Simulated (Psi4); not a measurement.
Property calculation, with input and output: BNH$_{4}$ (charge −1)

BNH$_{4}$, charge −1, multiplicity 2, SMILES [BH2-]N, computed with CAM-LDA0/jun-cc-pV(D+d)Z, UKS (Psi4 1.11).

The geometry comes from this level: GFN2-xTB.

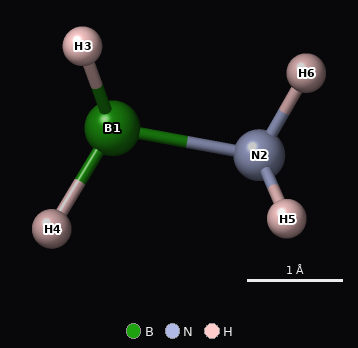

The structure as given in the input (ball-and-stick view, seen on its broad side; atoms are numbered from 1 in the order of the input). Bond lengths as drawn: B–H 1.25 to 1.27 Å, B–N 1.57 Å and H–N 1.02 to 1.03 Å.

Input (job.py):
```python
import psi4

psi4.set_memory(1600000000)
psi4.set_num_threads(1)
psi4.core.set_output_file('run.log', False)

mol = psi4.geometry("""
-1 2
B     -0.77327593    -1.29327187     0.34247507
N     -0.33090994     1.64194524     0.18617582
H      1.17208373    -2.50023994     1.08451382
H     -1.52635069    -2.13905659    -1.72976081
H      0.55977467     2.14296832    -1.46714557
H      0.89867816     2.14765484     1.58372277
units bohr
""")

psi4.set_options(dict(basis='jun-cc-pV(D+d)Z', reference='uks', scf_type='df'))

result, w = psi4.energy("cam-lda0", return_wfn=True)
psi4.oeprop(w, "ESP_AT_NUCLEI", "MULTIPOLE(3)")
print(f'total energy {result:.8f} hartree = {result * 27.211386:.5f} eV')
for k, v in sorted(psi4.core.scalar_variables().items()):
    print(f'{k:45s} {v:18.10f}')
```

Machine: 1 thread of Intel Xeon (Sapphire Rapids), 64 GiB of memory available, shared host.

Launch command:
```bash
python job.py
```

Log:
```
=> Loading Basis Set <=

    Name: JUN-CC-PV(D+D)Z
    Role: ORBITAL
    Keyword: BASIS

         ---------------------------------------------------------
                                   SCF
                              UKS Reference
                        1 Threads,   1525 MiB Core
         ---------------------------------------------------------

  ==> Geometry <==

    Molecular point group: c1
    Full point group: C1

    Geometry (in Bohr), charge = -1, multiplicity = 2:

       Center              X                  Y                   Z               Mass
    ------------   -----------------  -----------------  -----------------  -----------------
         B           -0.358928944031    -1.582589689672     0.141238867738    11.009305360000
         N            0.083437045969     1.352627420328    -0.015060382262    14.003074004430
         H            1.586430715969    -2.789557759672     0.883277617738     1.007825032230
         H           -1.112003704031    -2.428374409672    -1.930997012262     1.007825032230
         H            0.974121655969     1.853650500328    -1.668381772262     1.007825032230
         H            1.313025145969     1.858337020328     1.382486567738     1.007825032230

  Running in c1 symmetry.

  Rotational constants: A =      3.78790  B =      0.75427  C =      0.69097 [cm^-1]
  Rotational constants: A = 113558.51681  B =  22612.41233  C =  20714.89684 [MHz]
  Nuclear repulsion =   30.167217754123133

  Charge       = -1
  Multiplicity = 2
  Electrons    = 17
  Nalpha       = 9
  Nbeta        = 8

  ==> Algorithm <==

  SCF Algorithm Type is DF.
  DIIS enabled.
  MOM disabled.
  Fractional occupation disabled.
  Guess Type is SAD.
  Energy threshold   = 1.00e-06
  Density threshold  = 1.00e-06
  Integral threshold = 1.00e-12

  ==> Primary Basis <==

  Basis Set: JUN-CC-PV(D+D)Z
    Blend: JUN-CC-PV(D+D)Z
    Number of shells: 28
    Number of basis functions: 56
    Number of Cartesian functions: 58
    Spherical Harmonics?: true
    Max angular momentum: 2

  ==> DFT Potential <==

   => LibXC <=

    Version 7.1.2

   => Composite Functional: CAM-LDA0 <=

    CAM-LDA0 Exchange-Correlation Functional

    Deriv               =              1
    GGA                 =          FALSE
    Meta                =          FALSE

    Exchange Hybrid     =           TRUE
    MP2 Hybrid          =          FALSE

   => Exchange Functionals <=

    0.5000   Slater exchange [omega = 0.3333]
    0.2500   Short-range LDA exchange with error function kernel (erfc) [omega = 0.3333]

   => Exact (HF) Exchange <=

    0.2500            HF,LR [omega = 0.3333]
    0.2500               HF

   => Correlation Functionals <=

   => LibXC Density Thresholds  <==

    XC_HYB_LDA_XC_CAM_LDA0:  1.00E-15

   => Molecular Quadrature <=

    Radial Scheme          =       TREUTLER
    Pruning Scheme         =           NONE
    Nuclear Scheme         =       TREUTLER

    Blocking Scheme        =         OCTREE
    BS radius alpha        =              1
    Pruning alpha          =              1
    Radial Points          =             75
    Spherical Points       =            302
    Total Points           =         131952
    Total Blocks           =           1043
    Max Points             =            256
    Max Functions          =             56
    Weights Tolerance      =       1.00E-15

   => Loading Basis Set <=

    Name: (JUN-CC-PV(D+D)Z AUX)
    Role: JKFIT
    Keyword: DF_BASIS_SCF

  ==> Integral Setup <==

  DFHelper Memory: AOs need 0.019 GiB; user supplied 1.065 GiB.
  SCF_SUBTYPE=INCORE selected. In-core MEM_DF algorithm will be used.
  Using in-core AOs.

  ==> MemDFJK: Density-Fitted J/K Matrices <==

    J tasked:                   Yes
    K tasked:                   Yes
    wK tasked:                  Yes
    Omega:                3.333E-01
    Memory [MiB]:              1090
    Algorithm:                 Core
    Schwarz Cutoff:           1E-12
    Mask sparsity (%):       0.0000
    Fitting Condition:        1E-10

   => Auxiliary Basis Set <=

  Basis Set: (JUN-CC-PV(D+D)Z AUX)
    Blend: JUN-CC-PVDZ-JKFIT
    Number of shells: 90
    Number of basis functions: 250
    Number of Cartesian functions: 282
    Spherical Harmonics?: true
    Max angular momentum: 3

  Cached 100.0% of DFT collocation blocks in 0.053 [GiB].

  Minimum eigenvalue in the overlap matrix is 3.0422108605E-03.
  Reciprocal condition number of the overlap matrix is 4.9425316406E-04.
    Using symmetric orthogonalization.

  ==> Pre-Iterations <==

  SCF Guess: Superposition of Atomic Densities via on-the-fly atomic UHF (no occupation information).

   -------------------------
    Irrep   Nso     Nmo
   -------------------------
     A         56      56
   -------------------------
    Total      56      56
   -------------------------

  ==> Iterations <==

                           Total Energy        Delta E     RMS |[F,P]|

   @DF-UKS iter SAD:   -80.82046268364786   -8.08205e+01   0.00000e+00
   @DF-UKS iter   1:   -81.21165180972376   -3.91189e-01   1.40903e-02 DIIS/ADIIS
   @DF-UKS iter   2:   -80.36264291194900    8.49009e-01   2.39391e-02 DIIS/ADIIS
   @DF-UKS iter   3:   -81.55760530712868   -1.19496e+00   1.49610e-03 DIIS/ADIIS
   @DF-UKS iter   4:   -81.56189203953546   -4.28673e-03   8.14428e-04 DIIS/ADIIS
   @DF-UKS iter   5:   -81.56323936355786   -1.34732e-03   2.77738e-04 DIIS/ADIIS
   @DF-UKS iter   6:   -81.56348498944946   -2.45626e-04   8.42390e-05 DIIS
   @DF-UKS iter   7:   -81.56354863310283   -6.36437e-05   3.39569e-05 DIIS
   @DF-UKS iter   8:   -81.56356656600998   -1.79329e-05   9.46794e-06 DIIS
   @DF-UKS iter   9:   -81.56356853517229   -1.96916e-06   2.85845e-06 DIIS
   @DF-UKS iter  10:   -81.56356876376738   -2.28595e-07   1.21126e-06 DIIS
   @DF-UKS iter  11:   -81.56356881936897   -5.56016e-08   5.05377e-07 DIIS
  Energy and wave function converged.

  ==> Post-Iterations <==

   Electrons on quadrature grid:
      Nalpha   =    9.0000591691 ; deviation = 5.917e-05
      Nbeta    =    8.0000022489 ; deviation = 2.249e-06
      Ntotal   =   17.0000614180 ; deviation = 6.142e-05

   @Spin Contamination Metric:   2.410985728E-03
   @S^2 Expected:                7.500000000E-01
   @S^2 Observed:                7.524109857E-01
   @S   Expected:                5.000000000E-01
   @S   Observed:                5.000000000E-01

    Orbital Energies [Eh]
    ---------------------

    Alpha Occupied:

       1A    -14.129630     2A     -6.558624     3A     -0.702658
       4A     -0.335723     5A     -0.323275     6A     -0.216415
       7A     -0.152554     8A     -0.104051     9A      0.035062

    Alpha Virtual:

      10A      0.140227    11A      0.158960    12A      0.162219
      13A      0.177573    14A      0.251369    15A      0.272770
      16A      0.279107    17A      0.335961    18A      0.363863
      19A      0.391574    20A      0.420555    21A      0.439516
      22A      0.461584    23A      0.574437    24A      0.602038
      25A      0.663985    26A      0.800233    27A      0.868642
      28A      0.900544    29A      0.909398    30A      0.967149
      31A      1.010038    32A      1.066514    33A      1.092676
      34A      1.135798    35A      1.172573    36A      1.229511
      37A      1.418882    38A      1.492927    39A      1.540038
      40A      1.553608    41A      1.673776    42A      1.776488
      43A      1.854647    44A      1.928201    45A      1.996933
      46A      2.035170    47A      2.150094    48A      2.293049
      49A      2.350952    50A      2.425786    51A      2.456273
      52A      2.622605    53A      2.633058    54A      2.740217
      55A      3.020547    56A      3.231721

    Beta Occupied:

       1A    -14.128274     2A     -6.551131     3A     -0.699241
       4A     -0.322613     5A     -0.316749     6A     -0.207345
       7A     -0.144324     8A     -0.094055

    Beta Virtual:

       9A      0.137910    10A      0.144479    11A      0.157949
      12A      0.166177    13A      0.233209    14A      0.251647
      15A      0.272624    16A      0.280985    17A      0.339102
      18A      0.370459    19A      0.399672    20A      0.428522
      21A      0.448052    22A      0.464658    23A      0.582636
      24A      0.634808    25A      0.678177    26A      0.806014
      27A      0.884030    28A      0.912282    29A      0.923612
      30A      0.987002    31A      1.018312    32A      1.071318
      33A      1.096575    34A      1.141340    35A      1.177513
      36A      1.252242    37A      1.424743    38A      1.498561
      39A      1.546695    40A      1.558638    41A      1.681221
      42A      1.786429    43A      1.856972    44A      1.933872
      45A      2.001700    46A      2.039112    47A      2.154816
      48A      2.296597    49A      2.355876    50A      2.431266
      51A      2.461834    52A      2.626865    53A      2.637213
      54A      2.743113    55A      3.023011    56A      3.233991

    Final Occupation by Irrep:
              A
    DOCC [     8 ]
    SOCC [     1 ]
    NA   [     9 ]
    NB   [     8 ]

  @DF-UKS Final Energy:   -81.56356881936897

   => Energetics <=

    Nuclear Repulsion Energy =             30.1672177541231328
    One-Electron Energy =                -172.8433740671104601
    Two-Electron Energy =                  69.5521048074760131
    DFT Exchange-Correlation Energy =      -8.4395173138576531
    Empirical Dispersion Energy =           0.0000000000000000
    VV10 Nonlocal Energy =                  0.0000000000000000
    Total Energy =                        -81.5635688193689674

  UHF NO Occupations:
  HONO-2 :    7  A 1.9998224
  HONO-1 :    8  A 1.9991896
  HONO-0 :    9  A 1.0000000
  LUNO+0 :   10  A 0.0008104
  LUNO+1 :   11  A 0.0001776
  LUNO+2 :   12  A 0.0001449
  LUNO+3 :   13  A 0.0000648

Computation Completed

Properties will be evaluated at   0.000000,   0.000000,   0.000000 [a0]

Properties computed using the SCF density matrix

 Multipole Moments:

 ------------------------------------------------------------------------------------
     Multipole            Electronic (a.u.)      Nuclear  (a.u.)        Total (a.u.)
 ------------------------------------------------------------------------------------

 L = 1.  Multiply by 2.5417464519 to convert [e a0] to [Debye]
 Dipole X            :         -0.3643813            1.5509884            1.1866072
 Dipole Y            :          1.5073055            0.0494988            1.5568043
 Dipole Z            :          0.1842709           -0.7328429           -0.5485720
 Magnitude           :                                                    2.0328816

 ------------------------------------------------------------------------------------

	total time  =          4 seconds =       0.07 minutes

Properties will be evaluated at   0.000000,   0.000000,   0.000000 [a0]
OEProp: No title given, name of density matrix used for the following properties is 'SCF alpha density'

 Multipole Moments:

 ------------------------------------------------------------------------------------
     Multipole            Electronic (a.u.)      Nuclear  (a.u.)        Total (a.u.)
 ------------------------------------------------------------------------------------

 L = 1.  Multiply by 2.5417464519 to convert [e a0] to [Debye]
 Dipole X            :         -0.3643813            1.5509884            1.1866072
 Dipole Y            :          1.5073055            0.0494988            1.5568043
 Dipole Z            :          0.1842709           -0.7328429           -0.5485720
 Magnitude           :                                                    2.0328816

 L = 2.  Multiply by 1.3450342976 to convert [e a0^2] to [Debye ang]
 Quadrupole XX       :        -26.4786016            7.1191448          -19.3594567
 Quadrupole XY       :         -5.7988980            6.1508464            0.3519484
 Quadrupole XZ       :         -1.4655112            3.4762976            2.0107864
 Quadrupole YY       :        -67.3148685           45.8982286          -21.4166398
 Quadrupole YZ       :          0.3885442            0.4415456            0.8300898
 Quadrupole ZZ       :        -27.0765438            9.3050255          -17.7715184
 Traceless XX        :         13.8114031          -13.6549882            0.1564149
 Traceless YY        :        -27.0248638           25.1240957           -1.9007682
 Traceless ZZ        :         13.2134608          -11.4691075            1.7443533

 L = 3.  Multiply by 0.7117614979 to convert [e a0^3] to [Debye ang^2]
 Octupole XXX        :         14.2177447            5.5785386           19.7962833
 Octupole XXY        :         25.3494412           -6.0141833           19.3352578
 Octupole XXZ        :         -7.3438281            0.7257724           -6.6180557
 Octupole XYY        :         -1.2156818           10.2428028            9.0271211
 Octupole XYZ        :          4.7108091           -8.3732735           -3.6624644
 Octupole XZZ        :          6.8953420            2.2766593            9.1720013
 Octupole YYY        :         64.3146040          -25.7359643           38.5786397
 Octupole YYZ        :         -1.7648096           -3.8961976           -5.6610072
 Octupole YZZ        :         23.0706021           -2.6754442           20.3951578
 Octupole ZZZ        :         -5.1674499           -8.4986586          -13.6661085

 ------------------------------------------------------------------------------------

 Electrostatic potentials at the nuclear coordinates:
 ---------------------------------------------
   Center     Electrostatic Potential (a.u.)
 ---------------------------------------------
    1  B           -11.660449058234
    2  N           -18.582680148555
    3  H            -1.360931586456
    4  H            -1.363740383222
    5  H            -1.235512249735
    6  H            -1.243892136249
 ---------------------------------------------
```

Standard output:
```
total energy -81.56356882 hartree = -2219.45775 eV
CURRENT ENERGY                                    -81.5635688194
CURRENT REFERENCE ENERGY                          -81.5635688194
DD SOLVATION ENERGY                                 0.0000000000
DFT FUNCTIONAL TOTAL ENERGY                       -81.5635688194
DFT TOTAL ENERGY                                  -81.5635688194
DFT VV10 ENERGY                                     0.0000000000
DFT XC ENERGY                                      -8.4395173139
ESP AT CENTER 1                                   -11.6604490582
ESP AT CENTER 2                                   -18.5826801486
ESP AT CENTER 3                                    -1.3609315865
ESP AT CENTER 4                                    -1.3637403832
ESP AT CENTER 5                                    -1.2355122497
ESP AT CENTER 6                                    -1.2438921362
GRID ELECTRONS ALPHA                                9.0000591691
GRID ELECTRONS BETA                                 8.0000022489
GRID ELECTRONS TOTAL                               17.0000614180
NUCLEAR REPULSION ENERGY                           30.1672177541
ONE-ELECTRON ENERGY                              -172.8433740671
PCM POLARIZATION ENERGY                             0.0000000000
PE ENERGY                                           0.0000000000
SCF ITERATION ENERGY                              -81.5635688194
SCF ITERATIONS                                     11.0000000000
SCF TOTAL ENERGY                                  -81.5635688194
TWO-ELECTRON ENERGY                                69.5521048075
XC GRID RADIAL POINTS                              75.0000000000
XC GRID SPHERICAL POINTS                          302.0000000000
XC GRID TOTAL POINTS                           131952.0000000000
```

Key numbers:

- outcome: converged
- total energy: −81.563569 hartree
- basis functions: 56
- ⟨S²⟩: 0.752
- wall time: 4.8 s
- peak memory: 0.28 GiB

The record of the run, not the program, notes: unbound anion.
